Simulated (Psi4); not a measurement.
# HSE06/cc-pVDZ run of C3H7N (SMILES C1CNC1)

What is the energy change on altering one bond length of C3H7N at HSE06/cc-pVDZ? 

The calculation is run with Psi4 1.11.

## Step 1: The system as given

C3H7N: 11 atoms, total charge 0, spin state singlet. SMILES: `C1CNC1`. Geometry: relaxed at PBE0-D4/def2-TZVP.

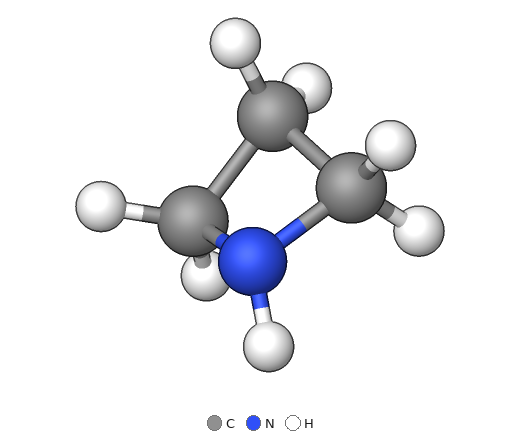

The structure, seen from a chosen angle (carbon grey, nitrogen blue, hydrogen white).

## Step 2: The energy at HSE06/cc-pVDZ

input.in

```
memory 2200 mb

molecule {
  0 1
  C     -0.695400     0.475810    -0.497970
  C     -0.594330    -0.329730     0.806540
  N      0.647910    -0.931170     0.296130
  C      0.802540     0.175340    -0.661540
  H     -1.300640    -0.032390    -1.248690
  H     -0.999030     1.519150    -0.427920
  H     -0.450250     0.325550     1.676690
  H     -1.391130    -1.043390     1.031510
  H      1.395250    -1.041810     0.969150
  H      1.423960     1.003210    -0.293070
  H      1.161100    -0.120580    -1.650830
  symmetry c1
  no_reorient
  no_com
}

set globals {
  basis cc-pVDZ
  reference rks
  puream true
  e_convergence 1e-09
  d_convergence 1e-08
  scf_type pk
  dft_radial_points 99
  dft_spherical_points 590
}

energy_value, wavefunction = energy('hse06', return_wfn=True)
oeprop(wavefunction, 'WIBERG_LOWDIN_INDICES', 'LOWDIN_CHARGES', 'QUADRUPOLE', title='HSE06')
print_variables()
```

Command:

```
psi4 -n 1 input.in input.out
```

input.out:

```text
[...]
  Running in c1 symmetry.
[...]
  Nuclear repulsion =  129.351746507173630
[...]
  Multiplicity = 1
[...]
  Nalpha       = 16
  Nbeta        = 16
[...]
    Number of basis functions: 91
[...]
   @RKS iter   1:  -172.73558376037650    4.62846e-02   8.40821e-03 DIIS/ADIIS
[...]
   @RKS iter  11:  -173.05319033075941   -1.12550e-11   1.05716e-09 DIIS
[...]
    Orbital Energies [Eh]
    ---------------------
    Doubly Occupied:
       1A    -14.352471     2A    -10.234195     3A    -10.234193
       4A    -10.211955     5A     -0.936924     6A     -0.719846
       7A     -0.671962     8A     -0.553713     9A     -0.511478
      10A     -0.475577    11A     -0.396293    12A     -0.377789
      13A     -0.356122    14A     -0.325342    15A     -0.312439
      16A     -0.214557
[...]
  @RKS Final Energy:  -173.05319033075941
   => Energetics <=
    Nuclear Repulsion Energy =            129.3517465071736297
    One-Electron Energy =                -488.6239586795946934
    Two-Electron Energy =                 206.1993143017575960
    DFT Exchange-Correlation Energy =     -19.9802924600959422
    Empirical Dispersion Energy =           0.0000000000000000
    VV10 Nonlocal Energy =                  0.0000000000000000
    Total Energy =                       -173.0531903307594064
[...]
 Multipole Moments:
 ------------------------------------------------------------------------------------
     Multipole            Electronic (a.u.)      Nuclear  (a.u.)        Total (a.u.)
 ------------------------------------------------------------------------------------
 L = 1.  Multiply by 2.5417464519 to convert [e a0] to [Debye]
 Dipole X            :         -2.6604778            2.7429186            0.0824408
 Dipole Y            :          7.8991238           -7.5209777            0.3781461
 Dipole Z            :          0.1859954            0.0225444            0.2085398
 Magnitude           :                                                    0.4396360
 L = 2.  Multiply by 1.3450342976 to convert [e a0^2] to [Debye ang]
 Quadrupole XX       :        -96.5430204           78.4706538          -18.0723666
 Quadrupole XY       :         16.3469005          -16.1556821            0.1912185
[...]
```

Run time: 69 s. Hardware: 1 thread of AMD EPYC 7R43 (Zen 3), shared host; peak memory 1.2 GiB.

## Step 3: The distorted shape at the same level

input.inp

```
memory 2200 MB

molecule molecule1 {
  0 1
  C     -1.08830461     1.10140042    -1.00478250
  C     -0.89730999    -0.42084957     1.46038413
  N      1.45018339    -1.55740645     0.49584902
  C      1.74239174     0.53359441    -1.31388500
  H     -2.23204245     0.14104160    -2.42343769
  H     -1.66208216     3.07302727    -0.87240718
  H     -0.62503825     0.81745017     3.10472932
  H     -2.62885470    -1.97172134     1.94927139
  H      2.86245131    -1.76648575     1.76767249
  H      2.91670535     2.09804197    -0.61757762
  H      2.41997194    -0.02561335    -3.18337216
  units bohr
  symmetry c1
}

set globals {
  reference            rks
  puream               true
  e_convergence        1e-09
  d_convergence        1e-08
  scf_type             pk
  dft_radial_points    99
  dft_spherical_points 590
}

e, wfn = energy("hse06/cc-pVDZ", return_wfn=True)
oeprop(wfn, "DIPOLE", "QUADRUPOLE", "MAYER_INDICES")
```

Command:

```
psi4 -i input.inp -o input.out -n 1
```

input.out:

```text
[...]
  Running in c1 symmetry.
[...]
  Nuclear repulsion =  128.694824968484198
[...]
  Multiplicity = 1
[...]
  Nalpha       = 16
  Nbeta        = 16
[...]
    Number of basis functions: 91
[...]
   @RKS iter   1:  -172.71971307420736    1.21834e-02   8.45823e-03 DIIS/ADIIS
[...]
   @RKS iter  12:  -173.04266868735479   -2.87059e-12   1.03335e-09 DIIS
[...]
    Orbital Energies [Eh]
    ---------------------
    Doubly Occupied:
       1A    -14.355887     2A    -10.250040     3A    -10.236542
       4A    -10.214062     5A     -0.939213     6A     -0.721722
       7A     -0.666224     8A     -0.551325     9A     -0.512666
      10A     -0.466597    11A     -0.398091    12A     -0.373796
      13A     -0.356398    14A     -0.327177    15A     -0.308280
      16A     -0.215839
[...]
  @RKS Final Energy:  -173.04266868735479
   => Energetics <=
    Nuclear Repulsion Energy =            128.6948249684841983
    One-Electron Energy =                -487.2991278099765395
    Two-Electron Energy =                 205.5015076363554556
    DFT Exchange-Correlation Energy =     -19.9398734822179264
    Empirical Dispersion Energy =           0.0000000000000000
    VV10 Nonlocal Energy =                  0.0000000000000000
    Total Energy =                       -173.0426686873547908
[...]
 Multipole Moments:
 ------------------------------------------------------------------------------------
     Multipole            Electronic (a.u.)      Nuclear  (a.u.)        Total (a.u.)
 ------------------------------------------------------------------------------------
 L = 1.  Multiply by 2.5417464519 to convert [e a0] to [Debye]
 Dipole X            :          0.7523740           -0.6030384            0.1493357
 Dipole Y            :         -1.0483326            1.4713271            0.4229946
 Dipole Z            :          0.0874184            0.0837807            0.1711991
 Magnitude           :                                                    0.4801403
 L = 2.  Multiply by 1.3450342976 to convert [e a0^2] to [Debye ang]
 Quadrupole XX       :        -97.8247957           79.5222621          -18.3025336
 Quadrupole XY       :         14.6105253          -14.5533112            0.0572141
[...]
```

It took 74 s on 1 thread of AMD EPYC 7R43 (Zen 3), shared host; peak memory 1.2 GiB.

## Step 4: Summary of results

At HSE06/cc-pVDZ:

| quantity | value |
| --- | --- |
| first shape: total energy | -173.05319 Eh |
| first shape: dipole moment | 1.12 D |
| first shape: HOMO energy | -5.84 eV |
| first shape: LUMO energy | 1.51 eV |
| first shape: HOMO–LUMO gap | 7.35 eV |
| distorted shape: total energy | -173.04267 Eh |
| distorted shape: dipole moment | 1.22 D |
| distorted shape: HOMO energy | -5.87 eV |
| distorted shape: LUMO energy | 1.43 eV |
| distorted shape: HOMO–LUMO gap | 7.30 eV |
| energy change with the C2–H8 bond stretched from 1.093 to 1.257 Å | 0.286 eV |

In words: With the C2–H8 bond stretched from 1.093 to 1.257 Å the energy rises by 0.29 eV (6.6 kcal/mol). The first shape isn't relaxed at this level, so the change isn't measured from a minimum. With no_com the log's rotational constants are taken about the origin, not the centre of mass, so they aren't the molecule's.
